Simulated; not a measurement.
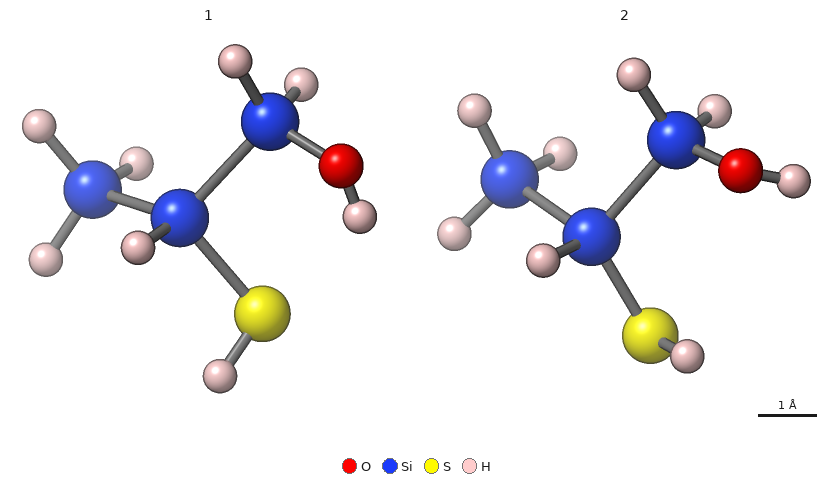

Two geometries of Si$_{3}$H$_{8}$SO, drawn at one scale. One is the start of a relaxation, the other its converged end. Style: ball-and-stick. Shown at a tilt.

Level of theory: RKS r2SCAN-D4/6-31G. Settings: no spin polarisation; force threshold 0.02 eV/Å; at most 50 steps.

Which geometry has the lower energy?

Structure 1 is the relaxed one. The run was meant to prepare an end point of a later path (hydrogen shift) calculation, from a guessed geometry; whether the relaxed structure still is that end point isn't judged here. An H atom moves most after the best rigid fit: 1.11 Å. By element the largest moves are H 1.11 Å, S 0.64 Å, Si 0.38 Å, O 0.30 Å. Among the contacts that change: S–Si 2.133 → 2.288 Å, O–Si 1.606 → 1.736 Å, H–Si 1.427 → 1.502 Å, Si–Si 2.311 → 2.375 Å. Bond angles that change, for instance: Si–Si–Si 104.6° → 118.0°, Si–Si–S 111.9° → 99.9°, O–Si–H 108.3° → 112.9°. Among other motions, groups turn about S–Si by about 85°, O–Si by about 65°. After 30 accepted moves (33 points after the start) the energy has fallen by 0.700 eV. Largest force component: 5.2 eV/Å at the start, 0.0098 eV/Å at the end. The line search rejected the trial steps at points 5, 8, 11 of the run, counted from 0. The forces were under the threshold at step 22 (counted from 0), but the run went on from there. The run took 2.6 min on 2 threads of Arm Neoverse V2, with other jobs on the host, peak memory 0.18 GiB.
